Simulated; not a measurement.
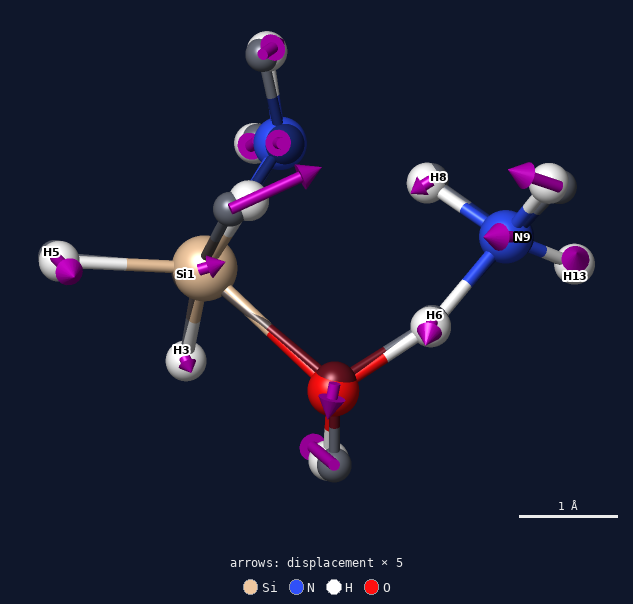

This is a constrained relaxation of SiN₂H₁₀O. The starting structure is drawn faded, the final one solid; purple arrows show the displacements, 5 times their true length. The two geometries are superimposed by the best rigid fit.

Style: ball-and-stick. Shown at a tilt.

The reaction that was planned forms Si1–O7, H6–N9, N2–H8 and breaks Si1–N2, H6–O7, H8–N9 (atoms numbered from 1 in input order).

Method: RKS PBE0-D4/def2-SVP.

Input
```yaml
crystal:
  periodic: [false, false, false]
  atoms:
    - {symbol: Si, position_ang: [0.921900, 1.020500, 0.276800]}
    - {symbol: N, position_ang: [0.873700, -0.710300, 0.757500]}
    - {symbol: H, position_ang: [1.712400, 0.740200, -1.002500]}
    - {symbol: H, position_ang: [-0.093000, 1.425100, 1.324300]}
    - {symbol: H, position_ang: [2.008000, 1.861600, 0.846100]}
    - {symbol: H, position_ang: [-1.157700, 0.156100, -0.699900]}
    - {symbol: O, position_ang: [-0.580400, 1.214100, -0.845800]}
    - {symbol: H, position_ang: [-0.542600, -1.154800, 0.163500]}
    - {symbol: N, position_ang: [-1.473900, -1.038300, -0.366400]}
    - {symbol: H, position_ang: [1.658900, -1.240100, 0.410000]}
    - {symbol: H, position_ang: [0.867900, -0.815000, 1.760200]}
    - {symbol: H, position_ang: [-0.353300, 1.331700, -1.768900]}
    - {symbol: H, position_ang: [-1.578900, -1.705700, -1.118000]}
    - {symbol: H, position_ang: [-2.262900, -1.085100, 0.263200]}
basis:
  gaussian: {orbitals: def2-SVP}
hamiltonian: {xc: pbe0, dispersion: d4}
relax: {f_tol: 0.04, max_steps: 150, escape_saddle: false, constraints: [{distance: [0, 6]}, {distance: [5, 8]}, {distance: [1, 7]}, {distance: [0, 1]}, {distance: [5, 6]}, {distance: [7, 8]}]}
```

Command:
```bash
dft run in.yaml --threads 8 --pin off --events-out ev --progress --plain --max-ram 19148MiB
```

> Atoms of which element are displaced furthest, and by how much?

Hydrogen: up to 0.22 Å, against 0.09 Å for nitrogen.

> What happened in the run?

The atom that moves furthest after the best rigid fit is H12 (0.22 Å). Largest moves by element: H 0.22 Å, N 0.09 Å, O 0.08 Å, Si 0.06 Å. Some distances before and after: Si1–H5 1.487 → 1.523 Å, Si1–H3 1.530 → 1.560 Å, Si1–H4 1.514 → 1.544 Å, N2–H10 1.009 → 1.020 Å. Bond angles that change, for instance: H5–Si1–O7 138.8° → 131.3°, Si1–O7–H12 113.4° → 106.3°, N2–Si1–O7 103.7° → 108.4°. After 5 geometry steps the energy has fallen by 9.49 kJ/mol. Largest force component left free by the constraints: 0.58 eV/Å at the start, 0.035 eV/Å at the end. Cost: 7 s on 8 threads of Arm Neoverse V1, on a shared host.
